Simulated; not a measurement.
# PbO2 monolayer (1T): heat capacity C_V against temperature, fitted and tested on a withheld row

System: PbO2 monolayer (1T), 1 Pb and 2 O in the cell. Cell as run: a = 3.342, b = 3.342, c = 28.308 Å, angles 90.0, 90.0, 120.0°, 3 atoms. From the study “PbO2 monolayer (1T): phonons and vibrational spectra”.

Method: DFT LDA, scalar-relativistic, plane waves, PAW. Settings shared by all rows: cutoff 420 eV, 12×12×1 k-mesh, 6×6×1 q-mesh, fixed occupations. Values taken over the cell's volume include its vacuum. The program's warnings: phonon interpolation lacks quadrupole term and symmetry narrowed by fft grid. Without the field, the optical modes at Γ span 339 to 440 cm⁻¹. In a sheet or slab the interpolated bending branch near Γ is rough, since the rotational sum rule isn't imposed. Spin-orbit coupling is left out, which can matter for the heavy elements here. The starting cell was built on a prototype and not taken from a measurement. These are harmonic frequencies at zero temperature: anharmonic shifts, linewidths and thermal expansion are left out.

Harmonic thermodynamic functions per atom, from the density of states. Interpolated from a 6×6×1 q mesh.

The table, with one value held back:

| temperature (K) | heat capacity C_V (J/mol-atom/K) |
| --- | --- |
| 0 | 0.00 |
| 100 | 8.72 |
| 200 | 16.37 |
| 300 | 20.24 |
| 400 | 22.07 |
| 500 | 23.02 |
| 600 | 23.58 |
| 700 | 23.92 |
| 800 | ? |
| 900 | 24.31 |
| 1000 | 24.43 |

What heat capacity C_V should the row at temperature = 800 K hold? Fit a suitable law to the other rows.

**Law.** At high temperature the harmonic heat capacity approaches 3R as C_V = 3R (1 − Θ²/20T² + b/T⁴), a parabola in 1/T², with Θ the second-moment Debye temperature. Only rows above 0.85 × 3R are used. In symbols, C_V = c0 + c1 w + c2 w², w = 10⁴/T², with heat capacity C_V in J/mol-atom/K.

**Fit.** Least squares on 6 rows gives c0 = 24.9312, c1 = -51.2009 and c2 = 86.6908.

| temperature (K) | w | computed | fit | computed − fit |
| --- | --- | --- | --- | --- |
| 400 | 0.0625 | 22.07 | 22.070 | 0.000 |
| 500 | 0.04 | 23.02 | 23.022 | -0.002 |
| 600 | 0.027778 | 23.58 | 23.576 | 0.004 |
| 700 | 0.020408 | 23.92 | 23.922 | -0.002 |
| 900 | 0.012346 | 24.31 | 24.312 | -0.002 |
| 1000 | 0.01 | 24.43 | 24.428 | 0.002 |

The intercept, 24.93, stands against 3R = 24.94 J/(mol K). From the linear term, Θ = √(−20 × 10⁴ c1 / c0) = 641 K.

**Prediction.** At temperature = 800 K, w = 0.015625, so the law predicts 24.152 J/mol-atom/K. The computed value is 24.15 J/mol-atom/K, within one unit of its last digit of the prediction. The row lies between fitted rows, so this is an interpolation. The miss is of the size of the rounding of the printed values.

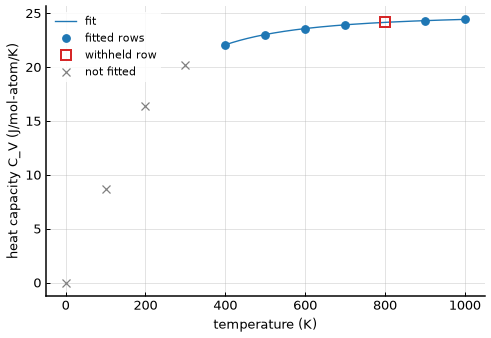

The rows, the fitted law and the withheld row.

Run time: 5.4 min on 8 threads of Arm Neoverse V1, shared host (DFPT phonons, LDA, PbO2, 3 atoms, k-mesh 12×12×1, cutoff 420 eV, q-mesh 6×6×1).

[Hosts, paths, dates, database ids (printed as entryN), source tags and the programs' standing remarks are cut or masked in the printed files.]
